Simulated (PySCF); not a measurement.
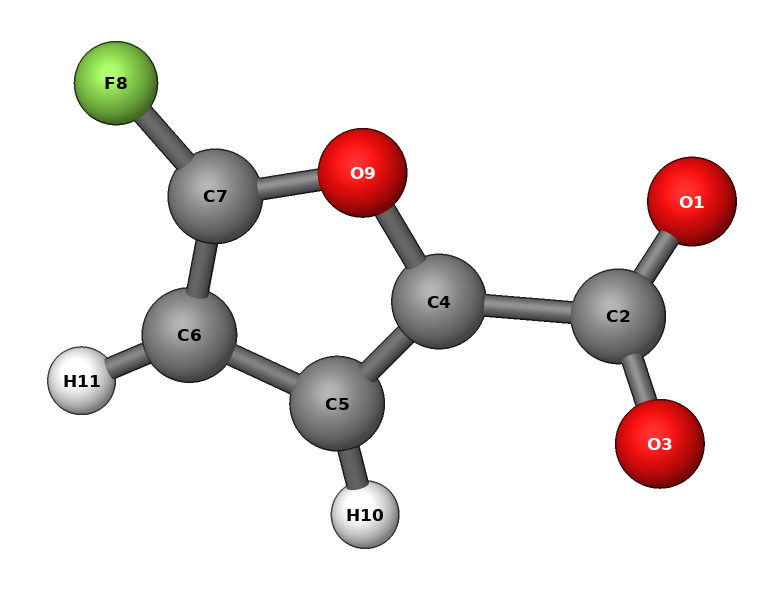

The questions are on isotropic NMR shieldings of the O atoms. The species has charge −1 and is a spin singlet. Geometry: an image of a reaction path computed with GFN2-xTB, not a minimum. Level of theory: GIAO PBE0/pcSseg-1 NMR shielding, non-relativistic, gas phase (PySCF 2.14.0).

List the isotropic NMR shieldings of the O atoms.

```json
{"atom": "O1", "σ (ppm)": "−1.4"}
{"atom": "O3", "σ (ppm)": "−3.7"}
{"atom": "O9", "σ (ppm)": "46.3"}
```

Timing: the PBE0/pcSseg-1 NMR shielding run behind this (11 atoms in its input) took 36 s of wall time on one thread (processor not recorded).
